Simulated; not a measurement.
Hf6B3Ru7W8: several calculations on one system

### Relaxation

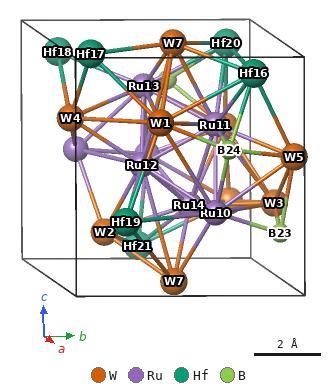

An amorphous cell of composition Hf₆B₃Ru₇W₈ (coarse preliminary run), before the relaxation. The picture is a ball-and-stick view of the cell of the calculation, reduced to other axes, seen slightly off an axis. Lengths and directions refer to the drawn axes.

Case: the quenched liquid.

Theory: DFT PBE, scalar-relativistic, plane waves, PAW.

Input
```yaml
crystal:
  lattice:
    - [7.375004, -0.153022, -0.057313]
    - [-0.153022, 7.255085, -0.110727]
    - [-0.057313, -0.110727, 6.957742]
  atoms:
    - { symbol: W, position: [0.2975804191, 0.5944164181, 0.1487702439] }
    - { symbol: W, position: [0.8301184036, 0.7274799723, 0.6289366912] }
    - { symbol: W, position: [0.689643424, 0.0158870782, 0.4927268222] }
    - { symbol: W, position: [0.3315624382, 0.90330896, 0.5054980201] }
    - { symbol: W, position: [0.4418813777, 0.0106215611, 0.1474549087] }
    - { symbol: W, position: [0.4104738338, 0.1650883481, 0.7718837227] }
    - { symbol: W, position: [0.996972935, 0.486427573, 0.3670013707] }
    - { symbol: W, position: [0.742512624, 0.1191934438, 0.889238052] }
    - { symbol: Ru, position: [0.5470315024, 0.4749329324, 0.8992338913] }
    - { symbol: Ru, position: [0.6854929556, 0.3387741204, 0.216649448] }
    - { symbol: Ru, position: [0.3467892736, 0.2926503671, 0.4071714815] }
    - { symbol: Ru, position: [0.5192546571, 0.6062952678, 0.4465090934] }
    - { symbol: Ru, position: [0.223476671, 0.5468203161, 0.6577533519] }
    - { symbol: Ru, position: [0.713516451, 0.3616084697, 0.6003409671] }
    - { symbol: Ru, position: [0.5086271585, 0.8107184569, 0.7995399337] }
    - { symbol: Hf, position: [0.084396599, 0.1958429361, 0.1027684597] }
    - { symbol: Hf, position: [0.0314315771, 0.8609521571, 0.3048332096] }
    - { symbol: Hf, position: [0.1095842259, 0.8725791023, 0.863109411] }
    - { symbol: Hf, position: [0.705798049, 0.7578429363, 0.1008892459] }
    - { symbol: Hf, position: [0.0385566433, 0.1924985827, 0.6212703737] }
    - { symbol: Hf, position: [0.9364616131, 0.5076903297, 0.9408081453] }
    - { symbol: B, position: [0.2336860086, 0.3888193325, 0.8881265769] }
    - { symbol: B, position: [0.7681682118, 0.0606903307, 0.1946044039] }
    - { symbol: B, position: [0.4017043352, 0.3093497899, 0.0829351451] }
  symmetry: { detect: false }
basis:
  ecutwfc: 420
kpoints:
  mp_grid: { grid: [2, 2, 2], shift: [0.5, 0.5, 0.5] }
hamiltonian:
  xc: pbe
scf:
  occupations: { method: gaussian, width: 0.1 }
  lower_state_search: "off"
output:
  forces: true
  stress: true
  eigenvalues: true
relax:
  adjacent_minimum: "off"
  f_tol: 0.04
  max_steps: 70
  cell: { stress_tol: 0.3 }
```

Command:
```bash
dft run input.yaml --threads 2 --pin off --max-ram 5120MiB --backend cpu --events-out ev --progress --plain --runs-dir out
```

Q: Where does the relaxation end?

A: After 11 accepted moves (13 points after the start) the energy has fallen by 113 meV per atom. Largest force component left free by the constraints: 1.5 eV/Å at the start, 0.014 eV/Å at the end. Pressure: 4.82 GPa at the start and 0.02 GPa at the end. The line search rejected the trial step at point 11 of the run, counted from 0. At 1 point the geometry stayed and the basis and grid were re-selected for the new cell (energy shift of 0.2 meV per atom at most each time). The atom that moves furthest relative to the cell is W8 (0.47 Å along [1 3 −2]). Largest moves by element: W 0.47 Å, Hf 0.44 Å, Ru 0.34 Å, B 0.14 Å. The volume changes by +2.2 %, with a 6.959 → 6.761 Å (−2.8 %), b 7.258 → 7.673 Å (+5.7 %), c 7.377 → 7.349 Å (−0.4 %), α 92.4° → 93.3°, β 90.9° → 88.9°, γ 91.8° → 92.0°. Some distances before and after: W8–Ru9 3.009 → 3.843 Å, W2–W8 3.413 → 2.856 Å, W4–Hf19 4.119 → 3.576 Å, Ru9–Ru12 3.325 → 2.809 Å.

History of the run:

```
step  E − E(0), meV/atom  largest force component, eV/Å  pressure, GPa  volume, Å³/atom                      note
   0                0.00                         1.5145           4.82           15.500                          
   1              -64.32                         0.7142          -2.63           16.035                          
   2              -89.39                         1.0469           0.38           15.764                          
   3             -101.13                         0.5618           0.36           15.756                          
   4             -107.34                         0.3842           0.48           15.770                          
   5             -110.02                         0.1869           0.06           15.806                          
   6             -110.51                         0.3487           0.51           15.816                          
   7             -112.45                         0.0869          -0.10           15.843                          
   8             -112.83                         0.0455          -0.02           15.850                          
   9             -112.89                         0.0417           0.07           15.843                          
  10             -112.90                         0.1023           0.04           15.845                          
  11             -112.88                         0.0412          -0.12           15.856                  rejected
  12             -112.93                         0.0143           0.01           15.847                          
  13             -113.18                         0.0143           0.02           15.847  same geometry, new basis
```

Final geometry:

```
W Ru Hf B
1.0
     7.34536   -0.21815    0.07124
    -0.20991    7.66872   -0.12231
     0.06327   -0.12817    6.75985
W Ru Hf B
8 7 6 3
Direct
  0.27623 0.58558 0.17785
  0.82782 0.74445 0.66348
  0.66909 0.01626 0.48409
  0.32882 0.90810 0.46283
  0.45505 0.03745 0.12570
  0.41695 0.17109 0.77167
  0.97425 0.49614 0.39714
  0.77073 0.06618 0.87482
  0.53841 0.50165 0.86097
  0.68998 0.32674 0.19793
  0.36636 0.30641 0.40519
  0.54374 0.60761 0.46734
  0.22658 0.57526 0.65848
  0.71827 0.33479 0.60015
  0.49562 0.82152 0.78218
  0.08721 0.20270 0.13735
  0.00093 0.85022 0.30125
  0.14087 0.87033 0.87093
  0.65928 0.72975 0.12974
  0.06193 0.18941 0.62910
  0.92701 0.48363 0.92375
  0.24324 0.39286 0.89310
  0.76983 0.05606 0.18727
  0.40653 0.32629 0.07575
```

After the run, drawn alike:

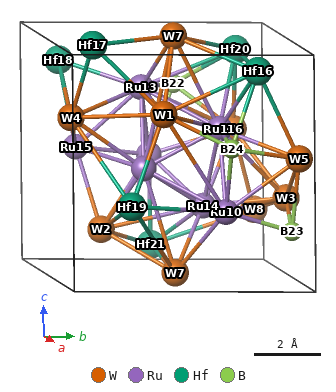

Limits of the set-up: the k-point mesh may be coarse for a cell with partly filled bands; the periodic images lie only 7.0 Å apart, so the values are limited by the cell's size.

### Dynamics

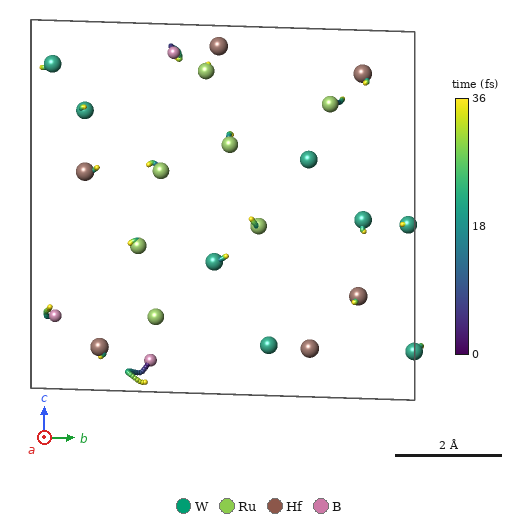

First-principles dynamics of an amorphous cell of composition Hf$_{6}$B$_{3}$Ru$_{7}$W$_{8}$ (24 atoms in the cell), 36 fs long. Dots mark each atom's position at evenly spaced times, coloured by time; spheres stand at the starting positions. Seen along the a axis in the simulation cell.

These are results of DFT PBE, scalar-relativistic, plane waves, PAW, not measurements. Settings: plane-wave cutoff 320 eV; k-point mesh 1 × 1 × 1; Fermi-Dirac smearing 0.364 eV; volume 0.96 times that of the reference cell; set temperature 4220 K; time step 1.5 fs.

Input file:
```yaml
crystal:
  lattice:
    - [7.375004, -0.153022, -0.057313]
    - [-0.153022, 7.255085, -0.110727]
    - [-0.057313, -0.110727, 6.957742]
  atoms:
    - { symbol: W, position: [0.2966098916, 0.6198694345, 0.1366938754] }
    - { symbol: W, position: [0.8651670474, 0.7240728692, 0.64426575] }
    - { symbol: W, position: [0.6551562529, 0.9834617645, 0.4757697128] }
    - { symbol: W, position: [0.2779519439, 0.8656904006, 0.4850517016] }
    - { symbol: W, position: [0.431299543, 0.9986843515, 0.1322534896] }
    - { symbol: W, position: [0.3969226864, 0.140689396, 0.7586038631] }
    - { symbol: W, position: [0.0054342189, 0.4777046545, 0.3586461507] }
    - { symbol: W, position: [0.769414587, 0.0563955369, 0.8822433244] }
    - { symbol: Ru, position: [0.5543100973, 0.4564477295, 0.8758790995] }
    - { symbol: Ru, position: [0.6761227329, 0.3253634553, 0.2041941531] }
    - { symbol: Ru, position: [0.3500206895, 0.2795885942, 0.3953456727] }
    - { symbol: Ru, position: [0.5368021812, 0.5934403616, 0.4592351919] }
    - { symbol: Ru, position: [0.226668436, 0.5184829401, 0.677901408] }
    - { symbol: Ru, position: [0.7303857512, 0.3387482002, 0.6009774163] }
    - { symbol: Ru, position: [0.4957082012, 0.7800007115, 0.7966040227] }
    - { symbol: Hf, position: [0.076380797, 0.1786219947, 0.1172856492] }
    - { symbol: Hf, position: [0.9957507415, 0.8531934778, 0.2773339889] }
    - { symbol: Hf, position: [0.1243088919, 0.8646723142, 0.8820871833] }
    - { symbol: Hf, position: [0.694734899, 0.7267632018, 0.1312127048] }
    - { symbol: Hf, position: [0.0334891052, 0.1409968896, 0.5921973613] }
    - { symbol: Hf, position: [0.944852752, 0.4894710994, 0.9443398978] }
    - { symbol: B, position: [0.2616031626, 0.3723014302, 0.9228873478] }
    - { symbol: B, position: [0.7614889479, 0.0631596084, 0.1984916638] }
    - { symbol: B, position: [0.3948637771, 0.3115987605, 0.0858651644] }
  symmetry: { detect: false }
basis:
  ecutwfc: 320
  xc_grid: 1
kpoints:
  mp_grid: { grid: [1, 1, 1], shift: [0.25, 0.25, 0.25] }
hamiltonian:
  xc: pbe
scf:
  occupations: { method: fermi_dirac, width: 0.3637 }
  lower_state_search: "off"
  convergence: { dr2_threshold: 1.0e-05 }
output:
  forces: true
  stress: true
md:
  timestep: 1.5
  n_steps: 24
  ensemble: nvt_langevin
  friction: 0.03
  temperature: 4220.0
  initial_velocities: maxwell_boltzmann
  seed: 55487
```

Command:
```bash
dft run input.yaml --threads 2 --pin off --max-ram 5120MiB --backend cpu --events-out ev --progress --plain --runs-dir out
```

### Describe the motion.

Root-mean-square distances from the starting positions over the second half, with the common drift of all atoms taken out: B 0.45 Å, Ru 0.23 Å, W 0.18 Å, Hf 0.18 Å. The run lasts only 36 fs, too short to tell vibration from diffusion. Over the second half the temperature averages 3751 K (spread ±371 K). The potential energy still changes at the end, so equilibrium isn't shown. The potential energy in the second half lies on average 179 meV per atom above the first frame. The mean pressure there is 16.1 GPa.

Limits of the set-up: the cutoff lies below the recommended one; the periodic images lie only 7.0 Å apart, so the values are limited by the cell's size.

### Dynamics

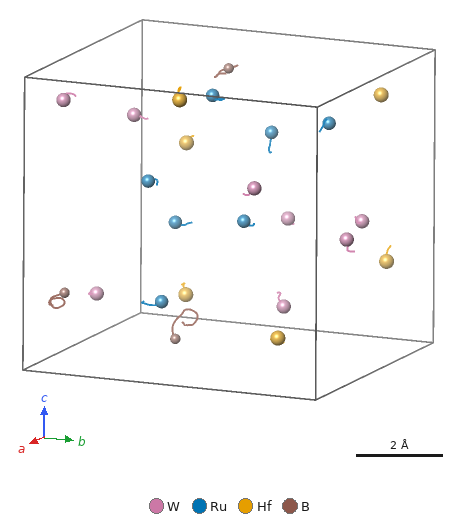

Molecular dynamics of an amorphous cell of composition Hf$_{6}$B$_{3}$Ru$_{7}$W$_{8}$ (24 atoms in the cell), 68 fs long. Lines trace each atom's path, in the colour of its element; spheres stand at the starting positions. Seen slightly off an axis in the simulation cell.

The calculation used DFT PBE, scalar-relativistic, plane waves, PAW. Set-up: plane-wave cutoff 420 eV; k-point mesh 1 × 1 × 1; Fermi-Dirac smearing 0.364 eV; volume 0.96 times that of the reference cell; set temperature 4220 K; time step 1.5 fs.

> Describe the motion.

Root-mean-square distances from the starting positions over the second half, with the common drift of all atoms taken out: B 0.46 Å, Ru 0.33 Å, W 0.29 Å, Hf 0.23 Å. The run lasts only 68 fs, too short to tell vibration from diffusion.

Limits of the set-up: the periodic images lie only 7.0 Å apart, so the values are limited by the cell's size.

The run took 4.7 min on 2 threads of Arm Neoverse V2, with other jobs on the host, peak memory 0.86 GiB.
